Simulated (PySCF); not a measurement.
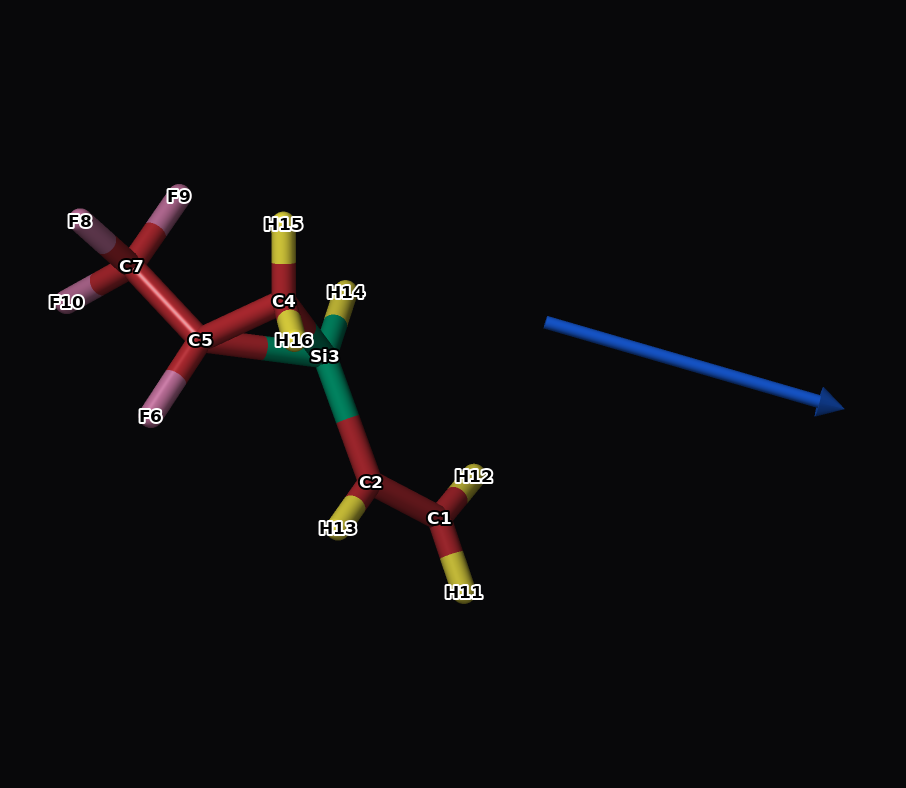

The arrow beside the molecule shows the direction of the dipole moment, from the negative to the positive end (its length means nothing). The geometry was computed by an optimisation with GFN2-xTB. No frequency run is at hand to confirm it as a minimum. Level of theory: PBE0/pcSseg-1, gas phase (PySCF 2.14.0).

**How large is the dipole moment?**

3.96 D; it points from the side of F8 to the side of H11 (the outermost atoms at the two ends).

The geometry is semi-empirical. Around Si such bond lengths and angles can be off by a tenth of an ångström or more and by several degrees, and values that hang on the shape move with them.

The PBE0/pcSseg-1 NMR shielding run behind this (16 atoms in its input) took 85 s of wall time on one thread of Arm Neoverse N1, with a peak memory of 0.92 GiB. The host was shared, so the time is rough.
